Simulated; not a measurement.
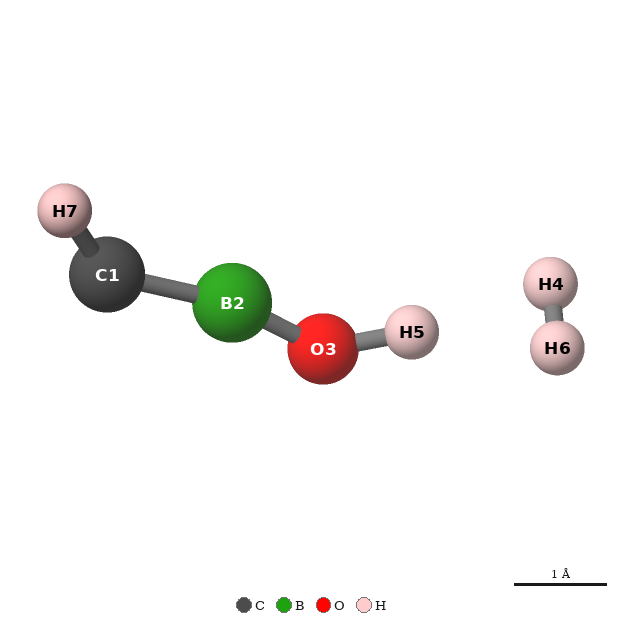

Charge +1, singlet. The computed structure is the end point of a PBE0-D4/def2-TZVP optimisation. No frequency run is at hand to confirm it as a minimum.

**What is the geometry at O3?**

O3 has 2 neighbours (B2 at 1.25, H5 at 0.99 Å); the arrangement is bent.

**What is the geometry at C1?**

C1 has 2 neighbours (B2 at 1.47, H7 at 1.09 Å); the arrangement is bent.

The PBE0-D4/def2-TZVP run behind this (7 atoms in its input) took 17 s of wall time on 2 threads of Intel Xeon. The host was shared, and the program was a development build.
